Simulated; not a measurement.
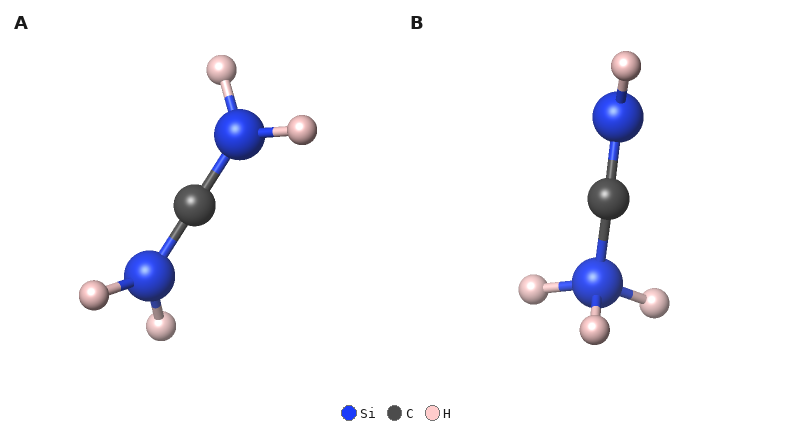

2 stationary structures of one formula. Geometries: PBE0-D4/def2-TZVP. Electronic energies: RHF-CCSD(T) (frozen core)/def2-TZVPP, without zero-point energy. No frequency run is at hand to confirm each as a minimum. Each is one conformer, not always the lowest.

> Which is lowest in energy, and by how much?

A is lowest (D2d); B lies 0.411 eV above it (Cs).

Give E(B) − E(A) in eV at these levels too: r2SCAN-D4/def2-TZVPP; PBE-D4/def2-TZVPP; PBE0-D4/def2-TZVPP; B3LYP-D4/def2-TZVPP; PBE0-D4/def2-TZVP; ωB97M-V/def2-TZVPP; RHF-CCSD(T) (frozen core)/def2-TZVPP.

| level | E(B) − E(A) (eV) |
| --- | --- |
| r2SCAN-D4/def2-TZVPP | +0.618 |
| PBE-D4/def2-TZVPP | +0.574 |
| PBE0-D4/def2-TZVPP | +0.674 |
| B3LYP-D4/def2-TZVPP | +0.648 |
| PBE0-D4/def2-TZVP | +0.674 |
| ωB97M-V/def2-TZVPP | +0.697 |
| RHF-CCSD(T) (frozen core)/def2-TZVPP | +0.411 |

Time and hardware: 14 timed runs behind this (inputs of 7 atoms) needed 1.4 to 20 s of wall time each (median 3.3 s), on 2 threads of Arm Neoverse V2. The hosts were shared with other jobs. The program was a development build.
